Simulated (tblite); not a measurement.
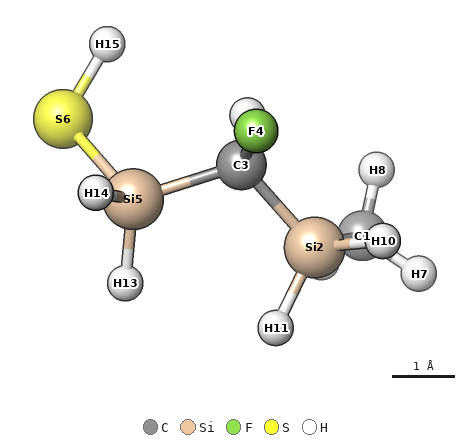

*The input geometry (ball-and-stick view, seen at a tilt; atoms are numbered from 1 in the order of the input).*

# C2H9FSSi2: geometry relaxation

System: C2H9FSSi2.
Method: GFN2-xTB geometry optimisation, gas phase (tblite 0.8.0).

It belongs to a series of runs on one base structure; here: constitutional isomer.

**Input file**
```
{"job": {"kind": "relax", "xc": "GFN2-xTB", "basis": "xTB"}, "charge": 0, "multiplicity": 1}
C      2.293600     0.381900    -0.517700
Si     1.038700    -0.902500     0.030700
C     -0.454000    -0.129300     0.790200
F     -0.751300    -0.707400     1.985700
Si    -1.974700    -0.253900    -0.272600
S     -2.857800     1.707100    -0.464800
H      3.256800    -0.159500    -0.623500
H      2.364600     1.209200     0.238200
H      2.023800     0.771900    -1.530300
H      1.711600    -1.717000     1.084500
H      0.671600    -1.757500    -1.104800
H     -0.268700     0.941400     0.989900
H     -1.650300    -0.753900    -1.621300
H     -3.008000    -1.098100     0.349900
H     -2.400400     2.475700     0.644100
```

The first line tells a small driver script what to run in tblite; the rest is the geometry in Å.

Hardware: 1 CPU thread, shared host.

Run as:
```bash
OMP_NUM_THREADS=1 python <driver script> task.json out
```

**Output**
```
step      E/eV     max force
  0    -552.24547    2.139
  1    -552.44631    1.136
  2    -552.53643    0.447
  3    -552.55916    0.556
  4    -552.61595    0.505
  5    -552.63542    0.372
  6    -552.64833    0.238
  7    -552.65611    0.244
  8    -552.66438    0.302
  9    -552.67109    0.222
 10    -552.67519    0.122
 11    -552.67704    0.107
 12    -552.67832    0.111
 13    -552.67978    0.116
 14    -552.68137    0.084
 15    -552.68283    0.091
 16    -552.68413    0.099
 17    -552.68529    0.120
 18    -552.68639    0.107
 19    -552.68753    0.086
 20    -552.68885    0.103
 21    -552.69044    0.120
 22    -552.69216    0.137
 23    -552.69373    0.101
 24    -552.69505    0.096
 25    -552.69633    0.106
 26    -552.69775    0.105
 27    -552.69915    0.100
 28    -552.70031    0.107
 29    -552.70141    0.096
 30    -552.70268    0.128
 31    -552.70392    0.115
 32    -552.70485    0.081
 33    -552.70560    0.082
 34    -552.70651    0.094
 35    -552.70785    0.145
 36    -552.70945    0.145
 37    -552.71051    0.136
 38    -552.71164    0.084
 39    -552.71236    0.069
 40    -552.71324    0.063
 41    -552.71387    0.065
 42    -552.71455    0.082
 43    -552.71515    0.085
 44    -552.71603    0.083
 45    -552.71725    0.101
 46    -552.71866    0.091
 47    -552.71994    0.102
 48    -552.72104    0.131
 49    -552.72231    0.161
 50    -552.72395    0.149
 51    -552.72654    0.112
 52    -552.72769    0.114
 53    -552.72970    0.116
 54    -552.73246    0.167
 55    -552.73487    0.144
 56    -552.73589    0.167
 57    -552.73750    0.084
 58    -552.73836    0.079
 59    -552.73931    0.082
 60    -552.74008    0.084
 61    -552.74138    0.068
 62    -552.74243    0.053
 63    -552.74321    0.058
 64    -552.74379    0.053
 65    -552.74455    0.058
 66    -552.74561    0.055
 67    -552.74670    0.056
 68    -552.74743    0.063
 69    -552.74722    0.175
 70    -552.74835    0.066
 71    -552.74888    0.059
 72    -552.75108    0.061
 73    -552.75211    0.044
 74    -552.75268    0.067
 75    -552.75300    0.048
 76    -552.75358    0.047
 77    -552.75397    0.056
 78    -552.75473    0.062
 79    -552.75552    0.092
 80    -552.75642    0.083
 81    -552.75722    0.063
 82    -552.75799    0.085
 83    -552.75882    0.086
 84    -552.75971    0.072
 85    -552.76084    0.063
 86    -552.76194    0.077
 87    -552.76322    0.097
 88    -552.76500    0.138
 89    -552.76730    0.143
 90    -552.76958    0.119
 91    -552.77170    0.099
 92    -552.77307    0.226
 93    -552.77559    0.159
 94    -552.77762    0.136
 95    -552.78146    0.122
 96    -552.78340    0.148
 97    -552.78699    0.113
 98    -552.78914    0.089
 99    -552.79106    0.127
100    -552.79295    0.148
101    -552.79446    0.170
102    -552.79544    0.138
103    -552.79861    0.100
104    -552.80065    0.083
105    -552.80235    0.194
106    -552.80381    0.115
107    -552.80551    0.085
108    -552.80644    0.079
109    -552.80710    0.056
110    -552.80780    0.048
111    -552.80845    0.048
112    -552.80896    0.061
113    -552.80939    0.055
114    -552.80979    0.046
115    -552.81048    0.075
116    -552.81099    0.091
117    -552.81168    0.088
118    -552.81204    0.063
119    -552.81228    0.042
120    -552.81254    0.038
121    -552.81303    0.062
122    -552.81378    0.087
123    -552.81462    0.080
124    -552.81524    0.053
125    -552.81552    0.044
126    -552.81585    0.046
127    -552.81611    0.054
128    -552.81651    0.052
129    -552.81693    0.042
130    -552.81745    0.055
131    -552.81807    0.051
132    -552.81870    0.035
133    -552.81909    0.053
134    -552.81903    0.055
135    -552.81938    0.030
136    -552.81945    0.031
137    -552.81954    0.032
138    -552.81958    0.031
139    -552.81969    0.027
140    -552.81979    0.026
141    -552.81999    0.034
142    -552.82021    0.042
143    -552.82041    0.041
144    -552.82056    0.030
145    -552.82071    0.034
146    -552.82092    0.033
147    -552.82120    0.040
148    -552.82147    0.041
149    -552.82170    0.036
150    -552.82192    0.040
151    -552.82222    0.051
152    -552.82268    0.060
153    -552.82325    0.059
154    -552.82369    0.038
155    -552.82380    0.072
156    -552.82392    0.035
157    -552.82400    0.021
158    -552.82404    0.019
159    -552.82415    0.030
160    -552.82427    0.030
161    -552.82443    0.032
162    -552.82458    0.032
163    -552.82470    0.023
164    -552.82478    0.016
165    -552.82483    0.013
166    -552.82486    0.015
167    -552.82489    0.019
168    -552.82493    0.021
169    -552.82497    0.019
170    -552.82502    0.020
171    -552.82509    0.021
172    -552.82522    0.032
173    -552.82541    0.038
174    -552.82564    0.033
175    -552.82585    0.027
176    -552.82601    0.021
177    -552.82611    0.021
178    -552.82619    0.021
179    -552.82626    0.016
180    -552.82633    0.016
181    -552.82639    0.017
182    -552.82645    0.020
183    -552.82649    0.015
184    -552.82654    0.016
185    -552.82661    0.016
186    -552.82669    0.023
187    -552.82677    0.028
188    -552.82686    0.023
189    -552.82693    0.013
190    -552.82698    0.015
191    -552.82702    0.016
192    -552.82707    0.017
193    -552.82714    0.021
194    -552.82724    0.026
195    -552.82738    0.027
196    -552.82754    0.031
197    -552.82772    0.031
198    -552.82797    0.029
199    -552.82834    0.051
200    -552.82865    0.065
201    -552.82897    0.054
202    -552.82920    0.064
203    -552.82941    0.044
204    -552.82953    0.043
205    -552.82968    0.031
206    -552.82983    0.027
207    -552.82993    0.015
208    -552.82997    0.011
209    -552.82999    0.009
```

**Trajectory as extended XYZ (Å, eV, eV/Å), 7 of the 210 frames kept, from step=0 to step=209**
```
15
Properties=species:S:1:pos:R:3:forces:R:3 step=0 energy=-552.24547
C     2.2936    0.3819   -0.5177    0.2680   0.4250  -0.4050
Si    1.0387   -0.9025    0.0307    1.6830  -1.3200  -0.0360
C    -0.4540   -0.1293    0.7902   -0.3110   1.3890  -0.0870
F    -0.7513   -0.7074    1.9857   -0.1220  -0.4570   1.1920
Si   -1.9747   -0.2539   -0.2726   -1.4130  -0.1210  -0.6730
S    -2.8578    1.7071   -0.4648    0.3420   0.8740   0.8000
H     3.2568   -0.1595   -0.6235   -0.4980   0.7500   0.1340
H     2.3646    1.2092    0.2382    0.1980  -0.7260  -1.0000
H     2.0238    0.7719   -1.5303    0.3520  -0.0130   0.9930
H     1.7116   -1.7170    1.0845   -0.3360   0.1470  -0.2590
H     0.6716   -1.7575   -1.1048   -0.0140  -0.0410   0.0590
H    -0.2687    0.9414    0.9899    0.0830  -0.1860   0.2450
H    -1.6503   -0.7539   -1.6213   -0.1630   0.2850   0.2170
H    -3.0080   -1.0981    0.3499    0.2700   0.1110  -0.0590
H    -2.4004    2.4757    0.6441   -0.3390  -1.1170  -1.1220
15
Properties=species:S:1:pos:R:3:forces:R:3 step=35 energy=-552.70785
C     2.3126    0.3758   -0.5481   -0.0140  -0.0090  -0.0100
Si    1.1566   -0.9888    0.0826    0.0340   0.0270  -0.0270
C    -0.4471   -0.1434    0.7424   -0.0160  -0.0340   0.0690
F    -0.7937   -0.7819    1.9465    0.0290  -0.0750   0.0470
Si   -2.0443   -0.1803   -0.3166   -0.0810   0.1200  -0.0140
S    -2.7302    1.8481   -0.5882    0.0320  -0.0810   0.0020
H     3.2902   -0.0297   -0.7935   -0.0320   0.0190   0.0030
H     2.4545    1.1511    0.2016    0.0250  -0.0190  -0.0310
H     1.9211    0.8514   -1.4433   -0.0070   0.0050   0.0080
H     1.7379   -1.6923    1.2240    0.0200  -0.0290   0.0260
H     0.8121   -1.9301   -0.9899   -0.0250   0.0120   0.0270
H    -0.2073    0.8793    1.0544   -0.0090   0.0460  -0.0390
H    -1.8405   -0.6391   -1.6790    0.0450  -0.0090  -0.0340
H    -3.0482   -0.9445    0.4141    0.0130   0.0300  -0.0190
H    -2.5783    2.2325    0.6712   -0.0140  -0.0030  -0.0070
15
Properties=species:S:1:pos:R:3:forces:R:3 step=70 energy=-552.74835
C     2.1720    0.3892   -0.6586    0.0330  -0.0070   0.0070
Si    1.2104   -0.9876    0.2133    0.0040   0.0000   0.0120
C    -0.4304   -0.2588    0.9090   -0.0280  -0.0120   0.0160
F    -0.8708   -1.1509    1.9010   -0.0140  -0.0120   0.0360
Si   -1.8838   -0.0650   -0.3250   -0.0420  -0.0220  -0.0260
S    -2.3432    2.0067   -0.6822   -0.0110   0.0130   0.0270
H     2.9971   -0.0413   -1.2174    0.0000   0.0510  -0.0420
H     2.5974    1.0950    0.0501   -0.0370   0.0100  -0.0130
H     1.5487    0.9484   -1.3517    0.0260  -0.0210   0.0080
H     1.9486   -1.5370    1.3529    0.0050   0.0020  -0.0140
H     0.8442   -2.0528   -0.7303    0.0090   0.0010   0.0380
H    -0.2450    0.6784    1.4470    0.0250  -0.0230   0.0010
H    -1.5419   -0.5393   -1.6553    0.0110  -0.0290  -0.0330
H    -3.0602   -0.7032    0.2492   -0.0110   0.0220  -0.0190
H    -2.9477    2.2260    0.4761    0.0310   0.0290   0.0000
15
Properties=species:S:1:pos:R:3:forces:R:3 step=104 energy=-552.80065
C     1.8546    0.4899   -0.7310   -0.0120   0.0350   0.0070
Si    1.2419   -0.9456    0.3448   -0.0030   0.0730  -0.0150
C    -0.5359   -0.5069    0.9562    0.0060   0.0200   0.0540
F    -1.0159   -1.5898    1.7078    0.0430   0.0020  -0.0360
Si   -1.8357   -0.0954   -0.3883   -0.0270  -0.0070   0.0240
S    -1.7007    2.0314   -0.7055   -0.0830  -0.0060   0.0050
H     2.7375    0.2019   -1.2914    0.0500  -0.0160   0.0230
H     2.1179    1.3617   -0.1348   -0.0480  -0.0490  -0.0470
H     1.1026    0.7984   -1.4546    0.0210   0.0160   0.0630
H     2.0889   -1.1638    1.5217   -0.0100   0.0070  -0.0070
H     1.1175   -2.1733   -0.4401   -0.0130  -0.0760  -0.0250
H    -0.4802    0.3229    1.6742   -0.0030  -0.0570   0.0060
H    -1.5155   -0.6473   -1.6952    0.0010  -0.0240   0.0070
H    -3.1730   -0.4549    0.0775    0.0510   0.0590  -0.0240
H    -2.0083    2.3788    0.5366    0.0250   0.0240  -0.0340
15
Properties=species:S:1:pos:R:3:forces:R:3 step=139 energy=-552.81969
C     1.8147    0.5591   -0.7147    0.0050   0.0040  -0.0040
Si    1.2247   -0.9088    0.3252   -0.0060  -0.0020  -0.0010
C    -0.5760   -0.5788    0.9424   -0.0090  -0.0070   0.0010
F    -1.0071   -1.7608    1.5625   -0.0020  -0.0130  -0.0020
Si   -1.9056   -0.1063   -0.3500    0.0040  -0.0050  -0.0060
S    -1.6571    1.9841   -0.8035    0.0030  -0.0130  -0.0240
H     2.8266    0.3890   -1.0699   -0.0100   0.0090   0.0120
H     1.8180    1.4849   -0.1455    0.0060  -0.0040  -0.0030
H     1.1846    0.7172   -1.5859   -0.0060  -0.0030   0.0150
H     2.0580   -1.0949    1.5181    0.0020  -0.0010  -0.0020
H     1.1623   -2.1442   -0.4600   -0.0010   0.0010  -0.0090
H    -0.5673    0.1608    1.7524    0.0200   0.0130   0.0010
H    -1.7006   -0.7701   -1.6284    0.0000  -0.0030   0.0070
H    -3.2399   -0.3215    0.2001    0.0020   0.0120   0.0040
H    -1.4397    2.3983    0.4352   -0.0070   0.0100   0.0120
15
Properties=species:S:1:pos:R:3:forces:R:3 step=174 energy=-552.82564
C     1.8596    0.5874   -0.6477   -0.0080   0.0000   0.0290
Si    1.2227   -0.9453    0.2609   -0.0170  -0.0130   0.0250
C    -0.5459   -0.5725    0.9440    0.0040  -0.0230   0.0100
F    -0.9672   -1.7301    1.6179   -0.0020   0.0300  -0.0050
Si   -1.9225   -0.1242   -0.3076    0.0020  -0.0030   0.0230
S    -1.6245    1.9106   -0.9474   -0.0120  -0.0070  -0.0120
H     2.8777    0.4307   -0.9878    0.0100   0.0070  -0.0260
H     1.8609    1.4631   -0.0037    0.0020   0.0020  -0.0170
H     1.2504    0.8220   -1.5159    0.0090   0.0100   0.0040
H     2.0610   -1.2720    1.4201   -0.0080  -0.0040  -0.0140
H     1.0899   -2.1046   -0.6269    0.0080   0.0120   0.0010
H    -0.4860    0.1934    1.7279   -0.0050  -0.0180  -0.0040
H    -1.8110   -0.8896   -1.5386   -0.0070  -0.0030  -0.0050
H    -3.2333   -0.2264    0.3278    0.0180   0.0090  -0.0160
H    -1.6360    2.4655    0.2551    0.0060   0.0010   0.0070
15
Properties=species:S:1:pos:R:3:forces:R:3 step=209 energy=-552.82999
C     1.8841    0.6649   -0.5373    0.0000   0.0040  -0.0050
Si    1.1965   -0.9368    0.2021    0.0010   0.0040   0.0030
C    -0.5522   -0.5729    0.9391   -0.0010  -0.0020  -0.0020
F    -0.9389   -1.7147    1.6568   -0.0030   0.0020   0.0000
Si   -1.9844   -0.1797   -0.2673    0.0040   0.0000   0.0010
S    -1.6382    1.7515   -1.1552    0.0000  -0.0050  -0.0070
H     2.8597    0.4923   -0.9807   -0.0070   0.0010   0.0010
H     2.0010    1.4406    0.2152    0.0010  -0.0060  -0.0010
H     1.2345    1.0586   -1.3140    0.0050   0.0040  -0.0030
H     2.0232   -1.4187    1.3120    0.0040  -0.0020   0.0070
H     1.0309   -1.9831   -0.8110   -0.0020  -0.0010  -0.0020
H    -0.4762    0.2135    1.7008    0.0030  -0.0030   0.0000
H    -1.9994   -1.0857   -1.4040   -0.0010   0.0000  -0.0010
H    -3.2519   -0.1330    0.4547   -0.0050   0.0000   0.0010
H    -1.3929    2.4112   -0.0331    0.0010   0.0040   0.0080
```

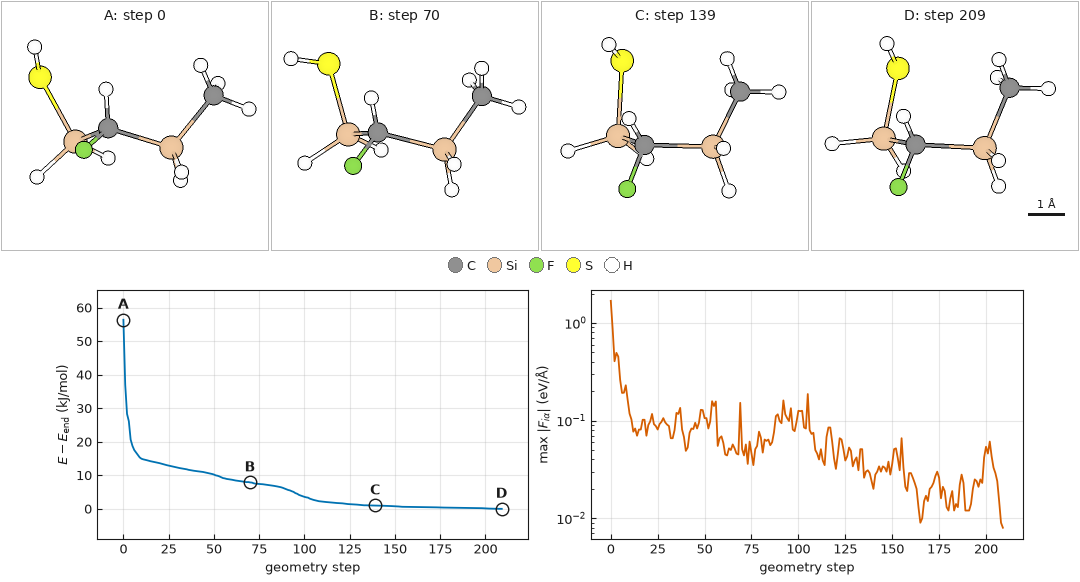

*Frames of the relaxation (ball-and-stick view, seen at a tilt) above the curves, on which the letters mark them (steps are counted from 0).*

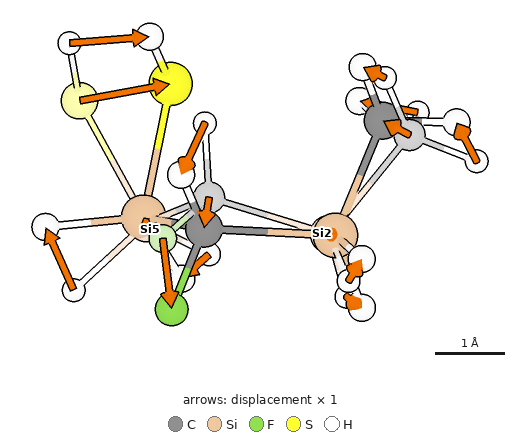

*Start (faint) and end (solid) with the displacements as orange arrows, at true length (ball-and-stick view, seen at a tilt). The two geometries are laid on each other by the best rigid fit.*

The atom that moves furthest after the best rigid fit is S6 (1.36 Å). By element the largest moves are S 1.36 Å, H 1.19 Å, F 1.09 Å, C 0.51 Å, Si 0.21 Å. Among the contacts that change: S6–H15 1.425 → 1.325 Å, Si2–C3 1.845 → 1.932 Å, C3–Si5 1.859 → 1.913 Å, C3–F4 1.361 → 1.403 Å. Among the angles that change: Si5–S6–H15 106.8° → 97.3°, C1–Si2–H10 106.2° → 111.7°, Si2–C3–Si5 113.5° → 118.4°. Over 209 geometry steps the energy falls by 56.4 kJ/mol. Largest force component: 1.7 eV/Å at the start, 0.008 eV/Å at the end. (Atoms are counted from 1 in the order of the input.)

**Summary**

- outcome: converged
- total energy: −552.8300 eV
- wall time: 2.5 s
- peak memory: 0.18 GiB

Hardware: one thread of Arm Neoverse N1. The machine was shared with other jobs.
